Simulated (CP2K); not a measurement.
# GFN1-xTB run of CH4ClGeI (SMILES [CH3][GeH]([Cl])[I])

What is the energy difference between two shapes of CH4ClGeI at GFN1-xTB? 

Program for the calculation: CP2K 2026.2.

2 further runs of the same task are left out: 1 that didn't finish, 1 set aside as unsound or not needed.

## 1. The structure to begin with

CH4ClGeI has 8 atoms, charge 0, and is taken as a singlet. SMILES: `[CH3][GeH]([Cl])[I]`. Geometry: a rough force-field guess.

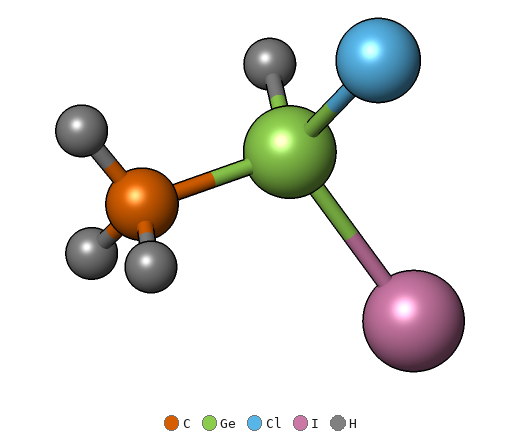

Viewed from a chosen angle; carbon orange, germanium green, chlorine blue, iodine pink, hydrogen grey.

## 2. Energy and gradient at GFN1-xTB

Contents of gas.inp:

```
&GLOBAL
  PROJECT gas
  RUN_TYPE ENERGY_FORCE
  PRINT_LEVEL MEDIUM
&END GLOBAL
&FORCE_EVAL
  METHOD QS
  &DFT
    &QS
      METHOD XTB
      EPS_DEFAULT 1.0E-10
      &XTB
        GFN_TYPE 1
        CHECK_ATOMIC_CHARGES F
      &END XTB
    &END QS
    # no periodic images
    &POISSON
      PERIODIC NONE
      POISSON_SOLVER ANALYTIC
    &END POISSON
    # SCF settings
    &SCF
      SCF_GUESS ATOMIC
      EPS_SCF 1.0E-07
      MAX_SCF 80
      ADDED_MOS 4
      &DIAGONALIZATION
        ALGORITHM STANDARD
      &END DIAGONALIZATION
      &MIXING
        METHOD BROYDEN_MIXING
        ALPHA 0.3
        NBUFFER 8
      &END MIXING
      &SMEAR ON
        METHOD FERMI_DIRAC
        ELECTRONIC_TEMPERATURE [K] 300
      &END SMEAR
    &END SCF
    &PRINT
      &MOMENTS
        PERIODIC F
        REFERENCE COM
        MAX_MOMENT 1
      &END MOMENTS
      &MO ON
        ENERGIES T
        OCCUPATION_NUMBERS T
        NDIGITS 6
        &EACH
          QS_SCF 0
        &END EACH
        ADD_LAST NUMERIC
      &END MO
      &HIRSHFELD OFF
      &END HIRSHFELD
    &END PRINT
  &END DFT
  &SUBSYS
    &CELL
      ABC 19.5 20.1 19
      PERIODIC NONE
    &END CELL
    &COORD
      SCALED T
      C    0.47517436   0.56479353   0.52239211
      Ge   0.50101026   0.47608209   0.50208684
      Cl   0.59060000   0.45341542   0.56190263
      I    0.40940000   0.39741542   0.53592895
      H    0.46147692   0.57186816   0.57779737
      H    0.51444103   0.60258458   0.50690263
      H    0.42737436   0.57887811   0.49102368
      H    0.51898462   0.46979851   0.42220263
    &END COORD
  &END SUBSYS
  # extra output
  &PRINT
    &FORCES ON
    &END FORCES
  &END PRINT
&END FORCE_EVAL
```

Run with:

```console
OMP_NUM_THREADS=1 cp2k.psmp gas.inp > gas.out
```

The log of the run:

```text
CP2K| version string:                                       CP2K version 2026.2
 CP2K| Input file name                                                   gas.inp

 GLOBAL| Basis set file name                                           BASIS_SET
 GLOBAL| Potential file name                                           POTENTIAL
 GLOBAL| Coordinate file name                                      __STD_INPUT__
 GLOBAL| Method name                                                        CP2K
 GLOBAL| Project name                                                        gas
 GLOBAL| Run type                                                   ENERGY_FORCE
 GLOBAL| FFT library                                                       FFTW3
 GLOBAL| Diagonalization library                                       ScaLAPACK
 GLOBAL| Global print level                                               MEDIUM
 GLOBAL| Total number of message passing processes                             1
 GLOBAL| Number of threads for this process                                    1
 GLOBAL| CPU model name                                 Intel(R) Xeon(R) 6975P-C

 CELL| Volume [angstrom^3]:                                          7447.050000
 CELL| Vector a [angstrom]:      19.500     0.000     0.000   |a| =    19.500000
 CELL| Vector b [angstrom]:       0.000    20.100     0.000   |b| =    20.100000
 CELL| Vector c [angstrom]:       0.000     0.000    19.000   |c| =    19.000000
 CELL| Angle (b,c), alpha [degree]:                                    90.000000
 CELL| Angle (a,c), beta  [degree]:                                    90.000000
 CELL| Angle (a,b), gamma [degree]:                                    90.000000
 CELL| Numerically orthorhombic:                                             YES
 CELL| Periodicity                                                          NONE

 GENERATE|  Preliminary Number of Bonds generated:                             0
 GENERATE|  Achieved consistency in connectivity generation.

 xTB| Parameter file                                             xTB1_parameters
 xTB| Basis expansion STO-NG                                                   6
 xTB| Basis expansion STO-NG for Hydrogen                                      4
 xTB| Repulsive pair potential accuracy                               0.1000E-09
 xTB| Repulsive enhancement factor                                      0.000000
 xTB| Halogen interaction potential                                            T
 xTB| Halogen interaction potential cutoff radius                         20.000
 xTB| Nonbonded interactions                                                   F
 xTB| vdW potential type:                                              DFTD3(BJ)
 xTB| D3 Dispersion: Parameter                                         dftd3.dat
 xTB| Huckel constants ks kp kd                        1.850     2.250     2.000
 xTB| Huckel constants ksp k2sh                                  2.080     2.850
 xTB| Mataga-Nishimoto exponent                                            2.000
 xTB| Repulsion potential exponent                                         1.500
 xTB| Coordination number scaling kcn(s) kcn(p) kc     0.006    -0.003    -0.005
 xTB| Electronegativity scaling                                           -0.007
 xTB| Halogen potential scaling kxr kx2                          1.300     0.440
 xTB| SCC mixer:                                                       AUTO
 xTB| tblite accuracy:                                                 1.000E+00
 xTB| tblite SCC mixer damping:                                            0.400
 xTB| tblite SCC mixer iterations:                                           250
 xTB| tblite SCC mixer memory:                                               250
 xTB| tblite SCC mixer solver:                                         GVD
 xTB| tblite SCC mixer omega0:                                         1.000E-02
 xTB| tblite SCC mixer min weight:                                     1.000E+00
 xTB| tblite SCC mixer max weight:                                     1.000E+05
 xTB| tblite SCC mixer weight factor:                                  1.000E-02

 vdW POTENTIAL|                                                   Pair Potential
 vdW POTENTIAL|          DFT-D3 (Version 3.1)
 vdW POTENTIAL|          Potential Form: S. Grimme et al, JCP 132: 154104 (2010)
 vdW POTENTIAL|          BJ Damping: S. Grimme et al, JCC 32: 1456 (2011)
 vdW POTENTIAL|          Cutoff Radius [Bohr]:                             15.00
 vdW POTENTIAL|          s6 Scaling Factor:                               1.0000
 vdW POTENTIAL|          a1 Damping Factor:                               0.6300
 vdW POTENTIAL|          s8 Scaling Factor:                               2.4000
 vdW POTENTIAL|          a2 Damping Factor:                               5.0000
 vdW POTENTIAL|          Cutoff for CN calculation:                   0.1000E-05

 ATOMIC KIND INFORMATION

  1. Atomic kind: C                                     Number of atoms:       1

     Orbital Basis Set                                             Carbon_STO-6G

       Number of orbital shell sets:                                           2
       Number of orbital shells:                                               2
       Number of primitive Cartesian functions:                               12
       Number of Cartesian basis functions:                                    4
       Number of spherical basis functions:                                    4
       Norm type:                                                              2

[... 136 lines left out ...]
  Step     Update method      Time    Convergence         Total energy    Change
[... 47 lines left out ...]
  *** SCF run converged in    45 steps ***

  Core Hamiltonian energy:                                    -14.33652118223934
  Repulsive potential energy:                                   0.07480585690931
  Electronic energy:                                            0.00658667545717
  DFTB3 3rd order energy:                                       0.00069668763695
  Dispersion energy:                                           -0.00344698361155
  Correction for halogen bonding:                               0.00000000000000
  Electronic entropic energy:                                  -0.00000000000000
  Fermi energy:                                                -0.25044012463922

  Total energy:                                               -14.25787894584747
  Total energy (extrapolated to T->0):                        -14.25787894584747

 MULLIKEN POPULATION ANALYSIS

  # Atom   Element   Kind        Atomic population                    Net charge
       1     C          1                 4.161613                     -0.161613
       2     Ge         2                 3.718940                      0.281060
       3     Cl         3                 7.178953                     -0.178953
[... 4 lines of this table left out ...]
       8     H          5                 1.077767                     -0.077767
 # Total charge                          26.000000                     -0.000000

 TB_DIPOLE| Dipole type                                             non-periodic
 TB_DIPOLE| Ref. Point [Bohr]      17.16412142      16.66100848      18.97825698
 TB_DIPOLE| Moment [a.u.]          -0.68238647       0.06232815      -0.14967395
 TB_DIPOLE| Moment [Debye]         -1.73445323       0.15842235      -0.38043321
 TB_DIPOLE| Derivative [a.u.]       0.00000000       0.00000000       0.00000000

 MO| EIGENVALUES AND OCCUPATION NUMBERS
 MO|
 MO|  Index      Eigenvalue [a.u.]        Eigenvalue [eV]             Occupation
 MO|      1              -0.898181             -24.440749               2.000000
 MO|      2              -0.892552             -24.287572               2.000000
 MO|      3              -0.628048             -17.090046               2.000000
[... 13 lines of this table left out ...]
 MO|     17              -0.132365              -3.601828               0.000000
 MO| Sum:                                                              26.000000
 MO| E(Fermi):           -0.250440 a.u.         -6.814822 eV
 MO| Band gap:            0.217210 a.u.          5.910578 eV

 ENERGY| Total FORCE_EVAL ( QS ) energy [hartree]            -14.257878946716017

 FORCES| Atomic forces [hartree/bohr]
 FORCES|   Atom     x               y               z               |f|
 FORCES|      1 -1.97198893E-02  3.56481866E-02 -1.40639033E-02   4.30982670E-02
 FORCES|      2  1.46988101E-02 -8.39540890E-03 -3.26708670E-02   3.67956989E-02
 FORCES|      3  3.24761226E-03 -1.26342946E-03  1.60955439E-03   3.83847687E-03
[... 5 lines of this table left out ...]
 FORCES| Sum    -6.15826834E-17  1.81495444E-16  1.66533454E-16
 FORCES| Total atomic force                                       2.53902371E-16

 MEMORY| Estimated peak process memory [MiB]                                 201

 -------------------------------------------------------------------------------
 ----                             MULTIGRID INFO                            ----
 -------------------------------------------------------------------------------
 total grid count     :          6806              cutoff [a.u.]            1.00

 -------------------------------------------------------------------------------
 -                                                                             -
 -                                T I M I N G                                  -
 -                                                                             -
 -------------------------------------------------------------------------------
 SUBROUTINE                       CALLS  ASD         SELF TIME        TOTAL TIME
                                MAXIMUM       AVERAGE  MAXIMUM  AVERAGE  MAXIMUM
 CP2K                                 1  1.0    0.006    0.006    0.146    0.146
 qs_forces                            1  2.0    0.000    0.000    0.075    0.075
 qs_energies                          1  3.0    0.000    0.000    0.074    0.074
 scf_env_do_scf                       1  4.0    0.000    0.000    0.068    0.068
 scf_env_do_scf_inner_loop           45  5.0    0.002    0.002    0.068    0.068
 qs_init_subsys                       1  2.0    0.002    0.002    0.063    0.063
 qs_scf_new_mos                      45  6.0    0.000    0.000    0.055    0.055
 qs_dispersion_pairpot_init           1  3.0    0.054    0.054    0.054    0.054
 cp_dbcsr_plus_fm_fm_t               47  8.0    0.000    0.000    0.031    0.031
 calculate_dm_sparse                 46  7.0    0.000    0.000    0.030    0.030
 dbcsr_multiply_generic              47  9.0    0.001    0.001    0.023    0.023
 eigensolver                         46  7.0    0.002    0.002    0.017    0.017
 make_m2s                            94 10.0    0.001    0.001    0.012    0.012
 cp_fm_syevd                         46  8.0    0.000    0.000    0.012    0.012
 dbcsr_complete_redistribute        141  9.3    0.004    0.004    0.010    0.010
 -------------------------------------------------------------------------------

 -------------------------------------------------------------------------------
```

Run time: 1.1 s. Hardware: 1 thread of Intel Xeon 6975P-C (Granite Rapids), shared host; peak memory 0.19 GiB.

(Part 1 of 2 ends here.)
